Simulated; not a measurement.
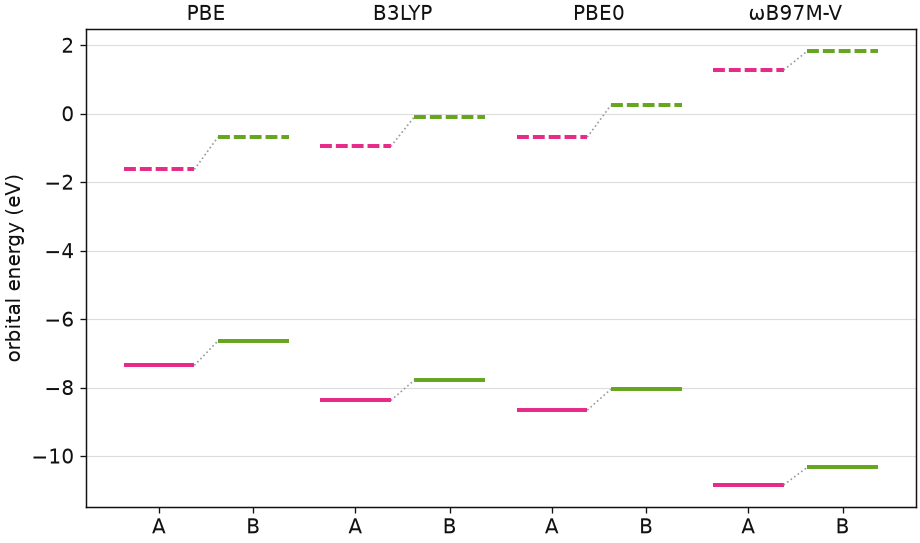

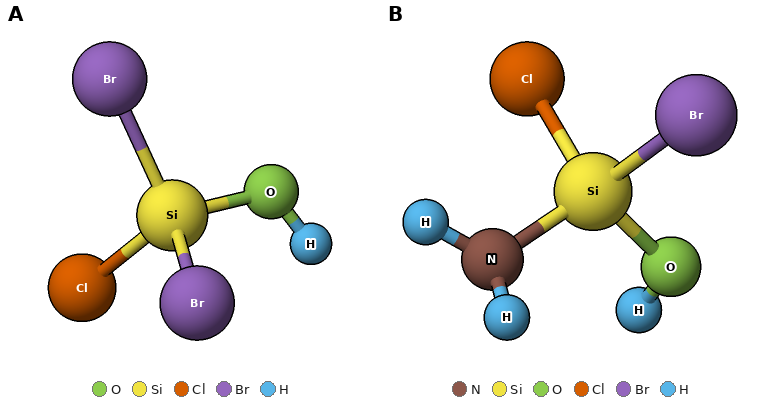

One change: A, SiHOBr₂Cl (SMILES O[Si](Cl)(Br)Br), becomes B, SiNH₃OBrCl (SMILES N[Si@@](O)(Cl)Br). Br on Si is replaced by NH₂. HOMO (solid) and LUMO (dashed) computed in def2-TZVPP at PBE0-D4/def2-TZVP geometries, both minima by their frequencies, gas phase. Empty levels above zero depend strongly on the basis.

What does the change do to HOMO and LUMO?

PBE: the HOMO rises by 0.72 eV, the LUMO rises by 0.94 eV, and the separation goes from 5.73 to 5.95 eV. B3LYP: the HOMO rises by 0.59 eV, the LUMO rises by 0.86 eV, and the separation goes from 7.42 to 7.69 eV. PBE0: the HOMO rises by 0.61 eV, the LUMO rises by 0.93 eV, and the separation goes from 7.97 to 8.30 eV. ωB97M-V: the HOMO rises by 0.52 eV, the LUMO rises by 0.55 eV, and the separation goes from 12.12 to 12.16 eV.

Do the functionals agree on the effect?

They agree on the direction for both levels; the HOMO shift lies between 0.52 and 0.72 eV and the LUMO shift between 0.55 and 0.94 eV, while the separations themselves differ by up to 6.4 eV between functionals.
